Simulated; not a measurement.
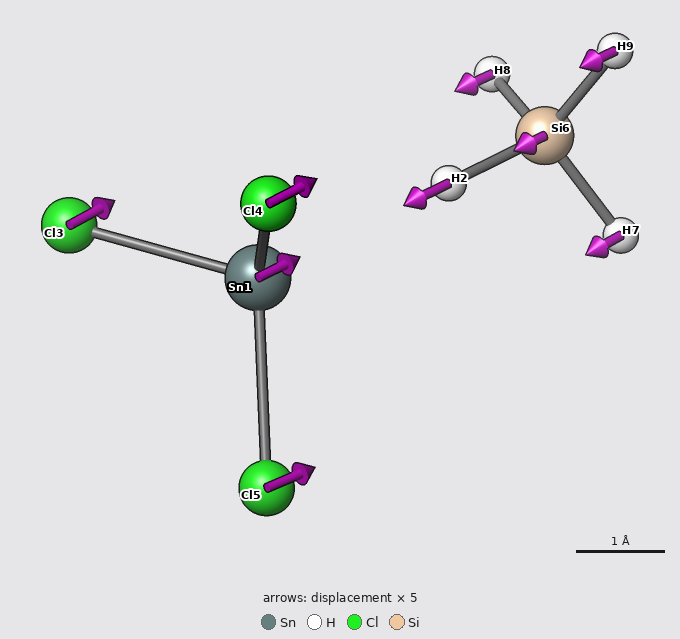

This is a relaxation of SnSiH₄Cl₃ (multiplicity 2). The starting structure is drawn; purple arrows show the displacements, magnified 5 times. The two geometries are superimposed by the best rigid fit.

Style: ball-and-stick. Shown from a free direction.

The run was meant to prepare an end point of a later path (reaction) calculation, from a guessed geometry; whether the relaxed structure still is that end point isn't judged here.

Theory: UKS PBE/def2-SVP.

Input file:
```yaml
crystal:
  periodic: [false, false, false]
  atoms:
    - { symbol: Sn, position_ang: [0.000889, 2.0e-06, -0.378886] }
    - { symbol: H, position_ang: [-0.000885, -1.5e-05, 2.560801] }
    - { symbol: Cl, position_ang: [2.239774, 2.4e-05, -1.249594] }
    - { symbol: Cl, position_ang: [-1.118555, 1.939173, -1.248997] }
    - { symbol: Cl, position_ang: [-1.118518, -1.93919, -1.248998] }
    - { symbol: Si, position_ang: [-0.00024, -3.0e-06, 4.04165] }
    - { symbol: H, position_ang: [-0.768393, -1.196618, 4.523255] }
    - { symbol: H, position_ang: [1.420455, -0.067118, 4.52228] }
    - { symbol: H, position_ang: [-0.652125, 1.263745, 4.523189] }
magnetization:
  spin_polarized: true
  initial_magnetization: 1
basis:
  gaussian: { orbitals: def2-SVP }
hamiltonian:
  xc: pbe
relax:
  f_tol: 0.03
  max_steps: 50
output:
  orbitals: {}
```

Launched with:
```bash
dft run input.yaml --threads 4 --pin off --max-ram 5120MiB --backend cpu --events-out ev --progress --plain --runs-dir out
```

Question: What did the optimiser do to the structure, and how much energy did it gain?

Answer: After 2 geometry steps the energy has fallen by 0.017 eV. Largest force component: 0.62 eV/Å at the start, 0.0088 eV/Å at the end. The largest moves after the best rigid fit, 0.15 Å, are those of Cl3, Cl4 and Cl5. By element the largest moves are Cl 0.15 Å, H 0.14 Å, Sn 0.13 Å, Si 0.10 Å. Some distances before and after: H2–Si6 1.481 → 1.524 Å.

Limits of the set-up: the start holds two separate molecules, 2.9 Å apart at their closest, whose relative position is a soft coordinate and is computed without a dispersion correction.

Run time: the PBE/def2-SVP relaxation behind this (9 atoms in its input) took 11 s of wall time on 4 threads of Arm Neoverse V1, with a peak memory of 0.22 GiB. The host was shared, so the time is rough. The program was a development build.
